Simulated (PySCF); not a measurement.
# H2O, SMILES `O`: electronic structure

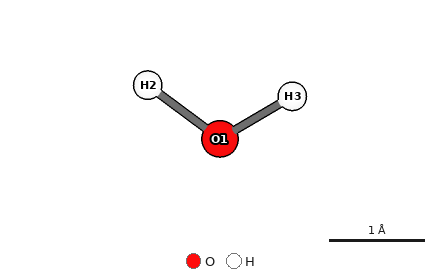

The molecule, with its atoms numbered as below. No frequency check shows the geometry to be a minimum.

Coordinates in Å:

```
O1       0.0000    0.1138    0.0000
H2       0.7722   -0.4552    0.0000
H3      -0.7722   -0.4552    0.0000
```

### 1. Bonding charge

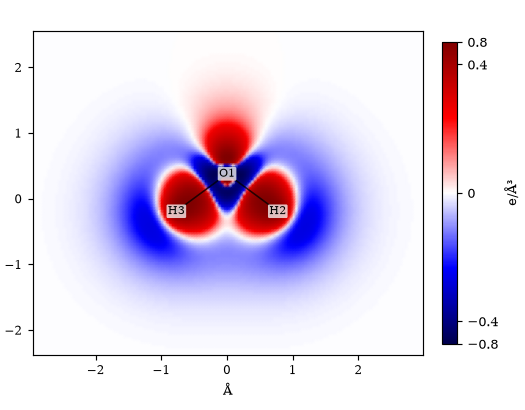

Deformation density (molecule less spherical, spin-averaged free atoms) in the molecular plane; colour scale in e/Å³, logarithmic beyond ±0.1; red: gain, blue: loss.

Level of theory: B3LYP/def2-TZVP (PySCF), at a geometry from GFN2-xTB.

Describe the bonding that the map shows.

Answer. O1–H3 and O1–H2: +0.82 e/Å³ at the bond critical point (bond length 0.96 Å, Mayer order 0.9). In all, 0.6 electrons gather in the regions of gain relative to the promolecule.

Where do the Hirshfeld charges lie?

Answer. The highest Hirshfeld charge is on H2 and H3 (+0.16 e), the lowest on O1 (−0.32 e).

| atom | charge (e) |
| --- | --- |
| O1 | −0.32 |
| H2 | +0.16 |
| H3 | +0.16 |

### 2. Bond critical points

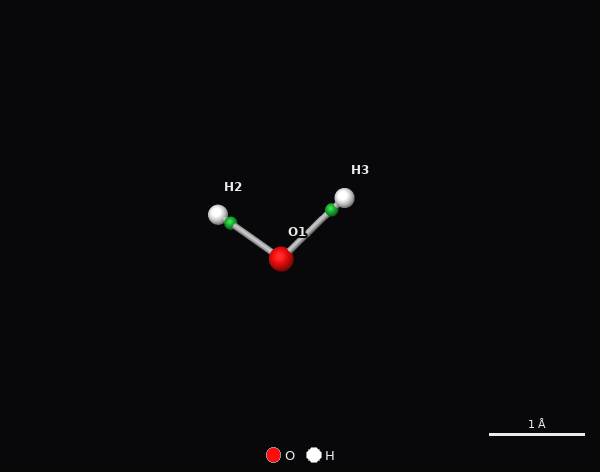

Molecular graph of the electron density (QTAIM): bond paths, bond critical points (green), ring points (magenta, if any); weak paths are dashed.

How many critical points of each kind are there, and does the count close?

Answer. 3 nuclei, 2 bond, 0 ring and 0 cage critical points: 3 − 2 + 0 − 0 = 1, as the Poincaré–Hopf relation requires.

What does the calculation give at each kind of bond critical point?

Answer.
```json
{"bond": "O1–H3 (2 alike)", "length (Å)": "0.959", "ρ (a.u.)": "0.364", "∇²ρ (a.u.)": "−2.45", "ε": "0.02", "H (a.u.)": "−0.685"}
```

What kind of interaction is O1–H3?

Answer. Shared-shell (covalent): ρ = 0.364, ∇²ρ = −2.45, H = −0.685 a.u.

### 3. Local ionisation energy

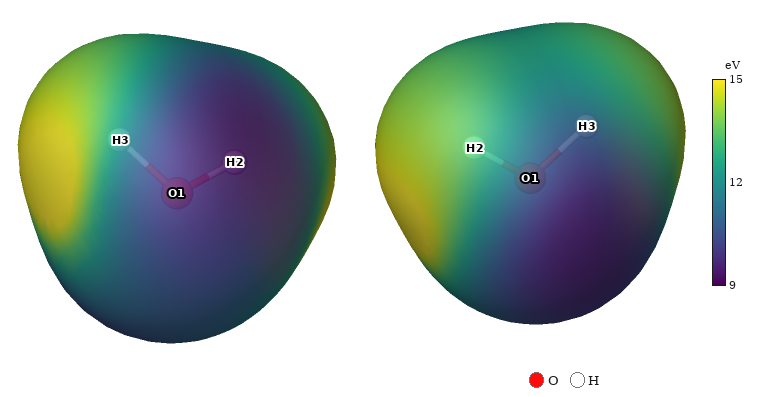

Average local ionisation energy on the surface of electron density 0.001 a.u. (back view left, front view right).

Where are the most loosely bound electrons on this surface?

Answer. The lowest value is 9.2 eV, 1.9 Å from O1, and at like points elsewhere. For comparison, the highest occupied orbital lies at −8.6 eV.

### 4. Excited states

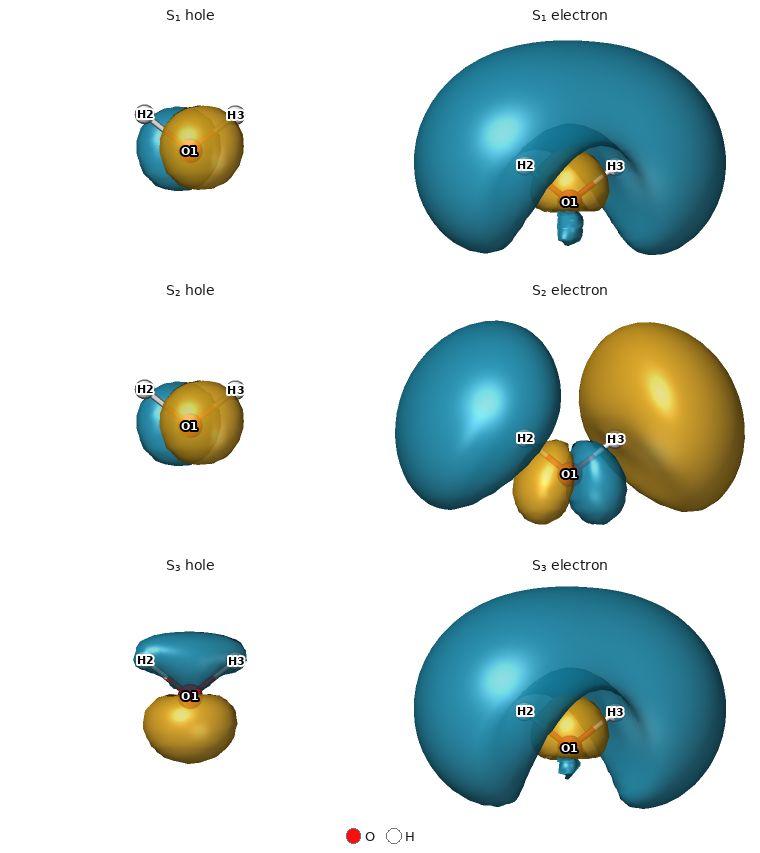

Leading natural transition orbitals (full linear response singlet states).

Level of theory: PBE/def2-TZVP (PySCF), at a geometry from GFN2-xTB. Without diffuse functions Rydberg states are missing, so the states' numbers hold for this basis only.

Describe these excited states.

Answer. By state:
- S₁: 7.17 eV (173 nm), f = 0.033, partly diffuse acceptor orbital, which a basis without diffuse functions describes poorly; the leading pair carries 100 %; hole on O1 (87 %) and H2 and H3 (6 % each), electron on H2 and H3 (37 % each) and O1 (27 %) (atom shares of so diffuse an orbital are rough); their centroids lie 0.7 Å apart.
- S₂: 9.06 eV (137 nm), f = 0.000 (dark), partly diffuse acceptor orbital, which a basis without diffuse functions describes poorly; the leading pair carries 100 %; hole on O1 (87 %) and H2 and H3 (6 % each), electron on H2 and H3 (39 % each) and O1 (22 %) (atom shares of so diffuse an orbital are rough); their centroids lie 0.8 Å apart.
- S₃: 9.26 eV (134 nm), f = 0.094, partly diffuse acceptor orbital, which a basis without diffuse functions describes poorly; the leading pair carries 99 %; hole on O1 (83 %) and H2 and H3 (8 % each), electron on H2 and H3 (36 % each) and O1 (28 %) (atom shares of so diffuse an orbital are rough); their centroids lie 0.8 Å apart.

### 5. In an electric field

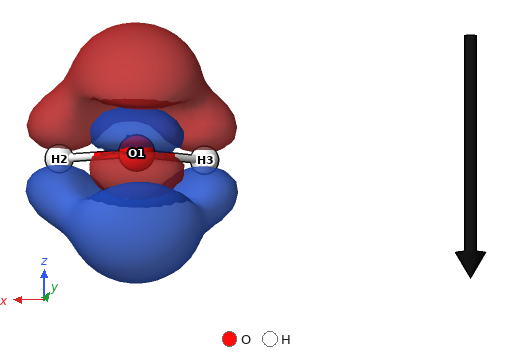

Change of the electron density in a uniform field of 0.41 V/Å along −z (arrow), surfaces at ±0.002 e/Å³ (red: gain, blue: loss).

Computed with PySCF, HF/6-311+G**, geometry: GFN2-xTB. The basis has diffuse s and p functions alone, which still leaves polarisabilities too small, most of all across bonds.

What dipole is induced, and what polarisability does it imply?

Answer. The induced dipole is 0.11 D (along the field); α along this axis, from the fields in both directions, is 5 bohr³ (0.8 Å³).

Which atoms gain and lose the most charge?

Answer. Hardly any: no atom's Hirshfeld charge changes by as much as 0.002 e. The density shifts from one side of each atom to the other; 0.015 electrons are displaced in all.

The PySCF runs shown took 1.7 s, 4.2 s and 0.61 s on 1 thread of Intel(R) Xeon(R) Platinum 8488C (Sapphire Rapids) (shared host).
